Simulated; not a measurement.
## Electronic structure of CHBFO (SMILES O=[C]BF) (doublet) in real space

Input file:

```
crystal:
  periodic: [false, false, false]
  atoms:
    - {symbol: C, position_ang: [0.764966, -0.525979, 0.963975]}
    - {symbol: B, position_ang: [-0.227264, -0.180764, -0.113515]}
    - {symbol: F, position_ang: [-0.074773, 0.924971, -0.852136]}
    - {symbol: O, position_ang: [1.473517, -0.875636, 1.813749]}
    - {symbol: H, position_ang: [-1.141483, -0.953677, -0.254929]}
basis:
  gaussian:
    orbitals: def2-TZVPD
magnetization:
  spin_polarized: true
  initial_magnetization: 1
hamiltonian:
  xc: {name: PBE0}
output:
  forces: true
  orbitals: {seedname: orbitals}
```

Launched as:

```sh
dft run input.yaml --threads 1 --pin off --max-ram 2610MiB --events-out events.jsonl --progress --plain --runs-dir runs
```

Geometry: r2SCAN-D4/def2-SVP.

Theory: isolated molecule in a Gaussian basis; Kohn-Sham density functional theory, functional PBE0.

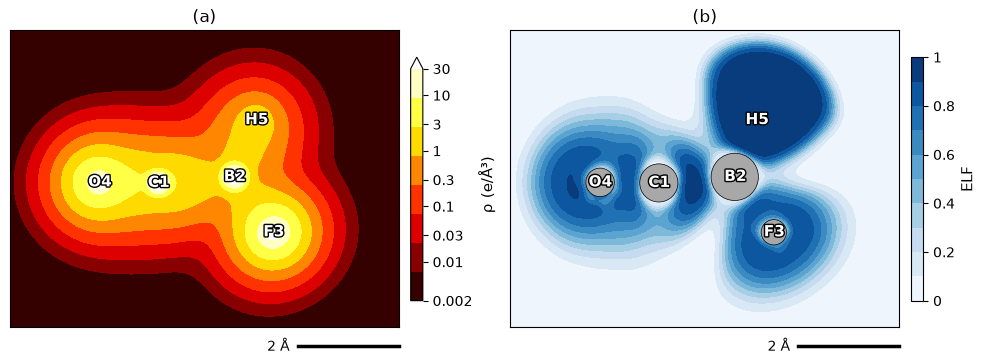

Figure 1. (a) electron density; (b) ELF on the molecular plane. Grey discs cover the atomic cores in the ELF map.

Question: Read the bonding off the picture.

Answer: The plane passes through C, B, F, O and H nuclei. C–O (1.16 Å): ρ is about 3.8 e/Å³ halfway; the ELF peaks at about 0.85 between the atoms: a multiple bond. B–F (1.34 Å): ρ is about 2.1 e/Å³ halfway; the ELF peaks at about 0.85 between the atoms: a polar covalent bond. C–B (1.50 Å): ρ is about 1.5 e/Å³ halfway; the ELF peaks at about 0.95 between the atoms (a covalent bond). B–H (1.21 Å): ρ at the midpoint is about 1.3 e/Å³; the ELF climbs to about 1 towards the hydrogen, as it does in any bond to H (a covalent bond by its length). The ELF also peaks beside F3 and O4, away from the bonds: non-bonding electrons, paired or unpaired.

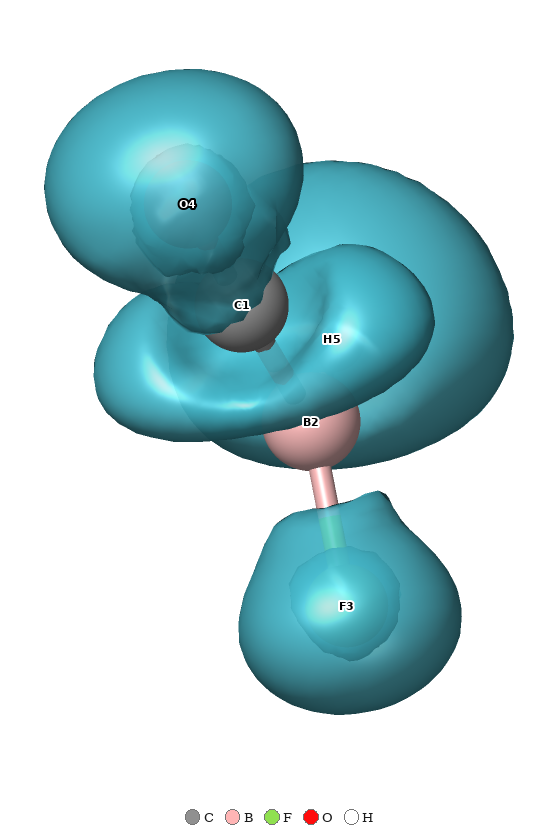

Figure 2. Isosurface of the ELF at 0.75 (cyan), seen at an oblique angle. Core shells and regions of very low density are left out.

Question: Where are the electrons localised?

Answer: At this value the surface marks out one region between bonded B–C atoms (shared pairs), one region around a hydrogen nucleus, one region on F in which the atom's valence shell and bonds are merged and one region on O in which the atom's valence shell and bonds are merged.

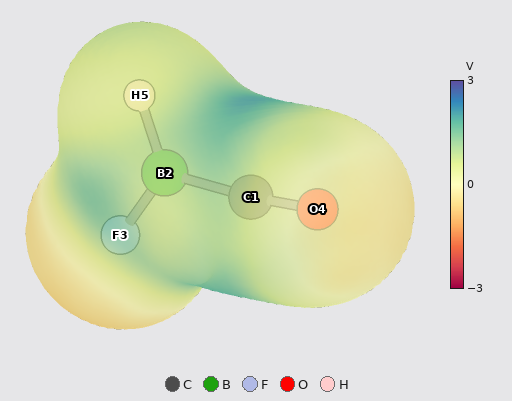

Figure 3. The molecular electrostatic potential painted on the density surface at 0.004 e/bohr³, seen at a tilt; the colour scale runs from red (negative) to blue (positive).

Question: Where is the surface potential most negative and most positive?

Answer: The most negative region (about −0.7 V) lies over F3, the most positive (about +2.1 V) over C1.

Question: How polar is the molecule by this calculation?

Answer: Its dipole moment is 0.69 D.

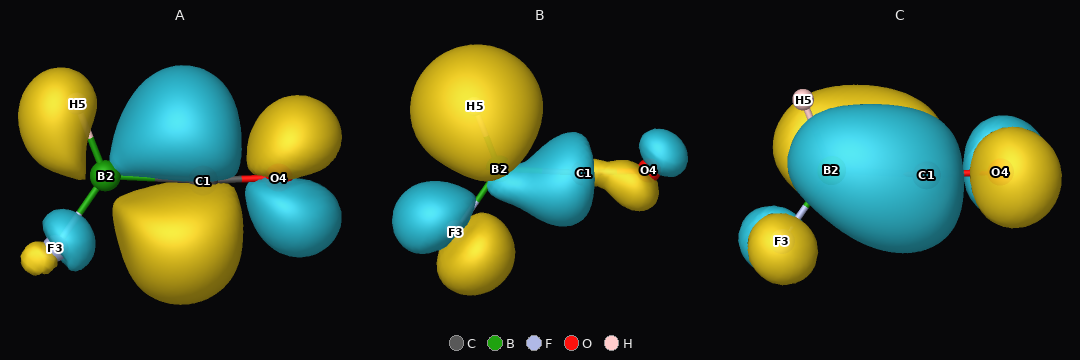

Figure 4. Three frontier orbitals at ±0.1 Å⁻³ᐟ² (yellow and cyan are the two phases), in no order.

Question: Order the three orbitals by energy and name them. All are α orbitals.

Answer: B is the HOMO−1 (α) (−10.53 eV). Its weight (Hirshfeld) is mainly on H5 (about 30 %), F3 (about 30 %), B2 (about 25 %) and C1 (about 10 %); it is symmetric in the molecular plane (an in-plane orbital: σ, lone-pair or in-plane π type). C is the HOMO (α) (−6.36 eV). It lies mainly on C1 (about 35 %), B2 (about 30 %), O4 (about 20 %) and F3 (about 10 %); it changes sign across the molecular plane (π type); π-bonding across C1–B2; π-antibonding (a node) across C1–O4. A is the LUMO (α) (−2.15 eV). It lies mainly on C1 (about 50 %), O4 (about 30 %) and B2 (about 15 %); it is symmetric in the molecular plane (an in-plane orbital: σ, lone-pair or in-plane π type).

Question: What is the gap between the highest occupied and lowest empty α orbitals?

Answer: 4.21 eV between the orbital energies.

The run behind this (5 atoms in its input) took 16 s on one thread of AMD EPYC (Zen 3). The host was shared with other jobs. The program was a development build.
